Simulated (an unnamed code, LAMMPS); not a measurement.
# Which site? a vacancy of Si in glassy 63GeO2-37SiO2 (mol %) (105 atoms), part 2 of 3

Aim: make a vacancy of Si at several sites of glassy 63GeO2-37SiO2 (mol %) (105 atoms), relax each, and compare their energies.

unnamed code; Kohn-Sham DFT, PBE, PAW (set soft_1), plane waves.

The cell: 22 Ge, 13 Si and 70 O. The quench rate of 25 K/ps far exceeds what a furnace or splat quench reaches. The starting topology of bonds comes from the classical model. Sampling is at Γ alone, for a cell whose shortest periodic width is 12 Å.

So far. Step 2 (Single point at the start): The r.m.s. force at the start is 0.77 eV/Å. Step 3 (Relaxation): The relaxation converged after 14 steps, 7.46 eV below its start, with a largest force component of 0.015 eV/Å.

### Step 4. Single point at the relaxed geometry

The electronic structure is read at the final geometry, in a run of its own.

The input, input.yaml:

```yaml
crystal:
  lattice:
    - [11.88987, 0.0, 0.0]
    - [0.0, 11.88987, 0.0]
    - [0.0, 0.0, 11.88987]
  atoms:
    - { symbol: Ge, position: [0.72622, 0.35639, 0.48843] }
    - { symbol: Ge, position: [0.25693, 0.70273, 0.85819] }
    - { symbol: Ge, position: [0.2107, 0.91965, 0.66981] }
    - { symbol: Ge, position: [0.09573, 0.59592, 0.06653] }
    - { symbol: Ge, position: [0.21317, 0.17498, 0.6498] }
    - { symbol: Ge, position: [0.23395, 0.52335, 0.277] }
    [... 93 atom lines left out ...]
    - { symbol: O, position: [0.63821, 0.39569, 0.97124] }
    - { symbol: O, position: [0.74264, 0.36713, 0.34188] }
    - { symbol: O, position: [0.55838, 0.58035, 0.65888] }
    - { symbol: O, position: [0.91402, 0.01245, 0.77698] }
    - { symbol: O, position: [0.64094, 0.03885, 0.72162] }
    - { symbol: O, position: [0.29581, 0.58092, 0.77237] }
kpoints:
  mp_grid: { grid: [1, 1, 1] }
hamiltonian:
  xc: pbe
  pseudopotentials: { kind: paw, paw: { folder: soft_1 } }
scf:
  occupations: { method: fermi_dirac, width: 0.05 }
output:
  forces: true
  stress: true
  populations: true
  dos:
    method: { smearing: { sigma: 0.1 } }
    de: 0.1
    projected: { site_lists: { Ge: [Ge], O: [O], Si: [Si] } }
  eigenvalues: true
  write_density: true
  write_potential: true
  volumetric_format: npy
  elf: true
```

Started as:

```bash
$ dft run input.yaml --threads 4 --pin off --max-ram 15872MiB --backend cpu --events-out ev --progress --plain --runs-dir out
```

Numbers of over 12 decimals in the logs are rounded to 6 here.

The log of the run:

```text
[...]
Crystal: 105 atoms, lattice volume = 1680.859 Å³
Basis set: ecut = 420 eV, 32795 PW (Γ), exchange–correlation on 160×160×160 points (8 copies of the dense FFT grid, shifted against one another)
Bands: 495, of which v1, the nominal top of the filled ones, is band 390 counted from 1 (389 counted from 0)
Symmetry: 1 space group operations
[...]
k-points: 1
[...]
SCF iter   1: F=—  HF=-142545.543932 eV  |F-HF|=—  |Δ(HF+E_count)|=         —  Δρ=1.00e-1  dr2=1.29e2  ethr=3.10e-3  ⟨swp⟩=6.0  Hψ=1861  notcnv=0  defer=68
[...]
SCF iter  13: F=-142507.463094 eV  HF=-142507.463094 eV  |F-HF|=3.51e-8  |Δ(HF+E_count)|=   4.90e-8  Δρ=1.97e-6  dr2=5.74e-8  ethr=1.28e-11  ⟨swp⟩=19.0  Hψ=4452  notcnv=0
SCF 1 converged in 13 iterations: F = -142507.463094 eV  dr2 = 5.74e-8
[...]
WARN: The input density's exchange-correlation potential varies sharply where the density is thin. Do not read a vacuum level from v_tot or v_xc, or from such a field of the output density. On a cell that repeats whose density bears no net charge and no dipole along the vacuum's axis use v_es (v_loc + v_h of the components); [...]
SCF converged after 13 iterations
Free energy (F): -142507.463094 eV
[...]
Internal energy: -142507.463094 eV  (E = F + TS)
E sigma→0 (E₀):  -142507.463094 eV
Fermi energy:    3.011006 eV
[...]
--- Forces (eV/Å), atoms counted from 1 ---
  atom   1  Ge     0.00070383    -0.00201649    -0.00050854
  atom   2  Ge    -0.00611706    -0.00621338    -0.00519213
  atom   3  Ge     0.00210747     0.00242808    -0.00342343
  atom   4  Ge    -0.00773278    -0.00328609    -0.00184750
  atom   5  Ge    -0.00250037    -0.00075472    -0.00120284
  atom   6  Ge    -0.00204008    -0.00054338     0.00056025
  atom   7  Ge     0.00374071    -0.00147307     0.00171114
  atom   8  Ge     0.00998398    -0.00071868    -0.00135944
  atom   9  Ge    -0.00345671    -0.00080339    -0.00475603
  atom  10  Ge    -0.00860847     0.00478350     0.00239876
  atom  11  Ge     0.00198841     0.00154093    -0.00416223
  atom  12  Ge    -0.00391193    -0.00583759    -0.00574423
  atom  13  Ge     0.00220968    -0.00045785     0.00236491
  atom  14  Ge     0.00306947     0.00470946    -0.00009128
[...]
atom 104  O      0.00012402    -0.00264313    -0.00187374
  atom 105  O      0.00003472     0.00322233     0.00154044
  max |Σ_I F_I| component: 2.52e-5 eV/Å
--- Stress (GPa, compression-positive) ---
       -1.525577       0.844935       0.979301
        0.844936      -3.381245       1.006084
        0.979303       1.006086      -1.409777
  P = ⅓ Tr σ = -2.1055 GPa (-21.055 kbar)
--- Band table (eV) ---
[...]
--- Löwdin populations: 105 sites ---
  site symbol       q [e]
     0     Ge     12.4478
     1     Ge     12.4604
     2     Ge     12.4716
[...]
104      O      6.6761
  spilling = 0.008366 (of n_electrons = 780.000000)
```

It took 47 s on 4 threads of Arm Neoverse V1, shared host; peak memory 2.4 GiB.

The program notes that the exchange-correlation potential is rough where the density is thin.

Read from the output:

- free energy: -142507.4631 eV
- free energy per atom: -1357.2139 eV/atom
- SCF cycles: 13
- pressure: -2.106 GPa
- r.m.s. force component: 0.00336 eV/Å
- longest force: 0.01673 eV/Å
- Fermi energy: 3.011 eV
- gap (highest filled to lowest empty level): 2.824 eV
- spilling of the projection: 0.008366

### Step 5. Vacancy of Si, site Si23

The site has 4 bonded neighbours (O4) at 1.64 Å on average, by cutoffs that count no bonds between two metal atoms or like ions. The change is made in the relaxed cell and the atoms are relaxed again, with spin allowed.

The input, input.yaml:

```yaml
crystal:
  lattice:
    - [11.88987, 0.0, 0.0]
    - [0.0, 11.88987, 0.0]
    - [0.0, 0.0, 11.88987]
  atoms:
    [... atom lines 1 to 19 left out ...]
    - { symbol: Ge, position: [0.62116, 0.03298, 0.86772] }
    - { symbol: Ge, position: [0.69021, 0.30755, 0.86558] }
    - { symbol: Ge, position: [0.94563, 0.39136, 0.82628] }
    - { symbol: Si, position: [0.98524, 0.04003, 0.66032] }
    - { symbol: Si, position: [0.17018, 0.35032, 0.97299] }
    - { symbol: Si, position: [0.95778, 0.45673, 0.56608] }
    - { symbol: Si, position: [0.7863, 0.09551, 0.48784] }
    [... atom lines 27 to 104 left out ...]
magnetization:
  spin_polarized: true
kpoints:
  mp_grid: { grid: [1, 1, 1] }
hamiltonian:
  xc: pbe
  pseudopotentials: { kind: paw, paw: { folder: soft_1 } }
scf:
  occupations: { method: fermi_dirac, width: 0.025 }
  lower_state_search: "off"
output:
  forces: true
  eigenvalues: true
relax:
  f_tol: 0.05
  max_steps: 90
```

The log of the run:

```text
[...]
Crystal: 104 atoms, lattice volume = 1680.859 Å³
Basis set: ecut = 420 eV, 32795 PW (Γ), exchange–correlation on 160×160×160 points (8 copies of the dense FFT grid, shifted against one another)
Bands: 494, of which v1, the nominal top of the filled ones, is band 388 counted from 1 (387 counted from 0)
Symmetry: 1 space group operations
[...]
k-points: 1
[...]
Starting moments: Σ|m| = 2.4 μB on 4 of 104 sites
[...]
SCF iter   1: F=—  HF=-141894.554087 eV  |F-HF|=—  |Δ(HF+E_count)|=         —  Δρ=5.38e-2 (↑5.06e-2 ↓5.38e-2)  dr2=1.67e2  dr2_m=1.58e0  M=4.093 μB ∫|m|=4.122 μB  β_m=1.00  ethr=3.10e-3  ⟨swp⟩=6.0  Hψ=3712  notcnv=0  defer=136
[...]
spin=Collinear: Resta preconditioning applied to the charge; magnetization (m = ρ↑ − ρ↓) channel mixes plain (no charge-response kernel on spin).
SCF iter   2: F=—  HF=-141867.458177 eV  |F-HF|=—  |Δ(HF+E_count)|=    2.71e1  Δρ=3.93e-2 (↑2.96e-2 ↓3.93e-2)  dr2=6.59e1  dr2_m=1.86e0  M=3.635 μB ∫|m|=3.860 μB  β_m=0.30  ethr=3.10e-3  ⟨swp⟩=3.0  Hψ=1690  notcnv=0  defer=197
[...]
SCF iter  11: F=—  HF=-141855.915249 eV  |F-HF|=—  |Δ(HF+E_count)|=   7.16e-3  Δρ=3.78e-3 (↑1.36e-3 ↓3.78e-3)  dr2=2.57e-1  dr2_m=8.19e-2  M=4.000 μB ∫|m|=4.136 μB  β_m=0.30  ethr=9.32e-5  ⟨swp⟩=2.0  Hψ=794  notcnv=0  defer=198
[...]
spin-set hold released at iteration 11 (site moments contracting): the magnetisation degrees of freedom join the quasi-Newton model from the next iteration; the mixer history was flushed
SCF iter  12: F=—  HF=-141856.040082 eV  |F-HF|=—  |Δ(HF+E_count)|=   1.25e-1  Δρ=1.09e-2 (↑1.26e-3 ↓1.09e-2)  dr2=3.53e0  dr2_m=4.08e-1  M=4.000 μB ∫|m|=4.172 μB  β_m=0.12  ethr=3.31e-5  ⟨swp⟩=2.5  Hψ=1243  notcnv=0  defer=198  recentre
[...]
SCF iter  29: F=-141855.951763 eV  HF=-141855.951773 eV  |F-HF|=1.05e-5  |Δ(HF+E_count)|=   5.32e-6  Δρ=2.43e-5 (↑6.20e-6 ↓2.43e-5)  dr2=1.37e-5  dr2_m=2.16e-6  M=4.000 μB ∫|m|=4.164 μB  ethr=6.05e-9  ⟨swp⟩=3.0  Hψ=2925  notcnv=0
SCF 1 converged in 29 iterations: F = -141855.951763 eV  dr2 = 1.37e-5
[...]
relax step   1: F+E_penalty+E_count = -141855.95176268 eV  Δ(F+E_penalty+E_count) = +0.000e0 eV  max|allowed force component| = 1.074e0 eV/Å  Δτ_max = 0.0000 Å  (29 SCF iters, dr2 threshold 6.25e-5 eV, accepted)
[... from here on, the SCF cycles and remarks between the steps are left out ...]
relax step   2: F+E_penalty+E_count = -141856.29210677 eV  Δ(F+E_penalty+E_count) = -3.403e-1 eV  max|allowed force component| = 7.695e-1 eV/Å  Δτ_max = 0.1937 Å  (14 SCF iters, dr2 threshold 7.21e-5 eV, accepted)
relax step   3: F+E_penalty+E_count = -141856.49244533 eV  Δ(F+E_penalty+E_count) = -2.003e-1 eV  max|allowed force component| = 2.621e-1 eV/Å  Δτ_max = 0.1949 Å  (15 SCF iters, dr2 threshold 3.70e-5 eV, accepted)
relax step   4: F+E_penalty+E_count = -141856.57579808 eV  Δ(F+E_penalty+E_count) = -8.335e-2 eV  max|allowed force component| = 3.292e-1 eV/Å  Δτ_max = 0.1876 Å  (17 SCF iters, dr2 threshold 7.97e-6 eV, accepted)
relax step   5: F+E_penalty+E_count = -141856.66090411 eV  Δ(F+E_penalty+E_count) = -8.511e-2 eV  max|allowed force component| = 1.440e-1 eV/Å  Δτ_max = 0.2000 Å  (17 SCF iters, dr2 threshold 1.26e-5 eV, accepted)
relax step   6: F+E_penalty+E_count = -141856.74043566 eV  Δ(F+E_penalty+E_count) = -7.953e-2 eV  max|allowed force component| = 2.732e-1 eV/Å  Δτ_max = 0.2000 Å  (17 SCF iters, dr2 threshold 3.97e-6 eV, accepted)
relax step   7: F+E_penalty+E_count = -141856.83617939 eV  Δ(F+E_penalty+E_count) = -9.574e-2 eV  max|allowed force component| = 3.798e-1 eV/Å  Δτ_max = 0.1950 Å  (14 SCF iters, dr2 threshold 1.43e-5 eV, accepted)
relax step   8: F+E_penalty+E_count = -141856.90565266 eV  Δ(F+E_penalty+E_count) = -6.947e-2 eV  max|allowed force component| = 3.260e-1 eV/Å  Δτ_max = 0.1948 Å  (8 SCF iters, dr2 threshold 1.00e-4 eV, accepted)
relax step   9: F+E_penalty+E_count = -141856.88627843 eV  Δ(F+E_penalty+E_count) = +1.937e-2 eV  max|allowed force component| = 5.881e-1 eV/Å  Δτ_max = 0.1957 Å  (9 SCF iters, dr2 threshold 7.83e-5 eV, rejected (line search))
relax step  10: F+E_penalty+E_count = -141856.94639154 eV  Δ(F+E_penalty+E_count) = -4.074e-2 eV  max|allowed force component| = 1.475e-1 eV/Å  Δτ_max = 0.0979 Å  (12 SCF iters, accepted)
relax step  11: F+E_penalty+E_count = -141856.96320547 eV  Δ(F+E_penalty+E_count) = -1.681e-2 eV  max|allowed force component| = 9.478e-2 eV/Å  Δτ_max = 0.1000 Å  (10 SCF iters, dr2 threshold 4.45e-6 eV, accepted)
relax step  12: F+E_penalty+E_count = -141856.97201772 eV  Δ(F+E_penalty+E_count) = -8.812e-3 eV  max|allowed force component| = 9.674e-2 eV/Å  Δτ_max = 0.1500 Å  (13 SCF iters, accepted)
relax step  13: F+E_penalty+E_count = -141856.97112989 eV  Δ(F+E_penalty+E_count) = +8.878e-4 eV  max|allowed force component| = 1.179e-1 eV/Å  Δτ_max = 0.0621 Å  (10 SCF iters, dr2 threshold 3.87e-6 eV, rejected (line search))
relax step  14: F+E_penalty+E_count = -141856.97640837 eV  Δ(F+E_penalty+E_count) = -4.391e-3 eV  max|allowed force component| = 3.551e-2 eV/Å  Δτ_max = 0.0310 Å  (13 SCF iters, accepted)
SCF converged after 13 iterations
Magnetization: 3.9992 μB (389.9996 up, 386.0004 down)
Absolute magnetization: 4.1714 μB (∫|ρ↑−ρ↓|, with the PAW one-centre terms)
[...]
Per-site moments (μB) at R_I (Å): [(-9.432486090686301e-5, 0.722239), (-1.4161779635229608e-6, 0.720616), (-6.496133049989635e-7, 0.719183), (-4.54952192704774e-6, 0.729987), (2.0091702019756127e-5, 0.739210), [...]
Free energy (F): -141856.976408 eV
[...]
Internal energy: -141856.976230 eV  (E = F + TS)
E sigma→0 (E₀):  -141856.976319 eV
Entropy (-TS):   -0.000178 eV (-0.002 meV/atom)
Fermi energy:    2.102474 eV
[...]
--- Forces (eV/Å), atoms counted from 1 ---
  atom   1  Ge    -0.00256903     0.01355060    -0.02410392
  atom   2  Ge    -0.00108414    -0.00100452    -0.00313237
  atom   3  Ge     0.00477198     0.00077262    -0.00666415
  atom   4  Ge    -0.00023931     0.00088470    -0.00504069
  atom   5  Ge     0.00200303     0.00270284    -0.00180947
  atom   6  Ge     0.00496615    -0.00595370    -0.00060689
  atom   7  Ge     0.00190896     0.01047876    -0.00908517
  atom   8  Ge    -0.00748481    -0.00074731     0.00230944
  atom   9  Ge    -0.01148149    -0.00594005    -0.00042610
  atom  10  Ge    -0.00752622    -0.02282655    -0.00219098
  atom  11  Ge    -0.00103727     0.00362721     0.00267814
  atom  12  Ge     0.01302395     0.00340425     0.00946960
  atom  13  Ge     0.00398469    -0.00042944     0.00159192
  atom  14  Ge    -0.00682229     0.00315066     0.00768736
[...]
atom 103  O     -0.00001290    -0.00133333     0.00169917
  atom 104  O     -0.00044426     0.00218631     0.00314823
  max |Σ_I F_I| component: 8.83e-5 eV/Å
--- Band table (eV) ---
[...]
--- Relaxed structure (14 steps of the walk, 12 accepted, 0 SCFs on fresh bases) ---
  F+E_penalty+E_count = -141856.97640837 eV   max|allowed force component| = 3.551e-2 eV/Å
  atoms:
    - { symbol: Ge, position: [0.724483, 0.348188, 0.477549] }
    - { symbol: Ge, position: [0.260006, 0.702420, 0.861081] }
    - { symbol: Ge, position: [0.215612, 0.917835, 0.672090] }
    - { symbol: Ge, position: [0.092302, 0.598967, 0.062838] }
[...]
- { symbol: O, position: [0.302488, 0.578372, 0.780509] }
```

Wall time 18 min (4 threads); peak memory 4.1 GiB.

The relaxation converged after 14 steps, 1.02 eV below its start, with a largest force component of 0.036 eV/Å.

The surroundings of the place of the removed atom, after relaxation: 10 atoms, nearest first, with positions taken from that point. Atoms keep their numbers of the cell before the removal, where the removed atom was number 23.

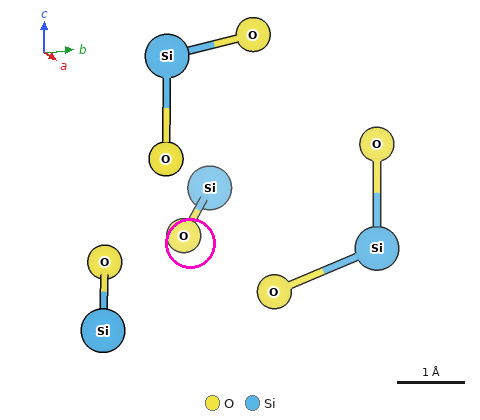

The atoms of the table, within 3.3 Å (arrows a, b, c point along x, y, z); some may hide others. A ring marks the centre wherever it is empty.

```
atom      x      y      z  distance (Å)  bonds  moment (μB)
 O55   0.13   1.28  -0.80          1.52      1         0.67
 O84   0.67  -1.59  -0.01          1.72      1         0.79
 O36  -1.67   0.47  -0.28          1.75      1         0.72
 O72   1.58  -0.93   1.72          2.52      1         0.60
Si30   0.56   2.76  -0.16          2.82      4         0.00
Si28   2.11  -2.11  -0.71          3.07      4         0.00
Si27   0.69  -0.61   3.08          3.22      4         0.00
O101  -0.21   3.02   1.26          3.28      2         0.01
 O68   0.15   0.94   3.18          3.32      2         0.02
Si35  -3.04   1.35   0.09          3.33      4         0.00
```

The column of bonds counts only the pairs O-Ge within 2.23 Å, O-Si within 2.08 Å; other neighbours, such as metal atoms beside each other in a compound, aren't counted, and periodic images can show an atom twice.

The largest move is 1.19 Å, by O72.

### Step 6. Vacancy of Si, site Si33

The site has 4 bonded neighbours (O4) at 1.64 Å on average. 

Input and log are left out; they have the form of those shown for this kind of step.

Run time: 23 min. Hardware: 4 threads of Arm Neoverse V1, shared host; peak memory 4.1 GiB.

The relaxation converged after 17 steps, 1.43 eV below its start, with a largest force component of 0.031 eV/Å.

[end of part 2 of 3]

[Logs are printed without paths, hosts, clocks, repeated set-up lines and the standing remarks that a program may print on its own settings, such as how far it seeks lower states.]

[Hosts, paths, dates, database ids (printed as entryN), source tags and the programs' standing remarks are cut or masked in the printed files.]
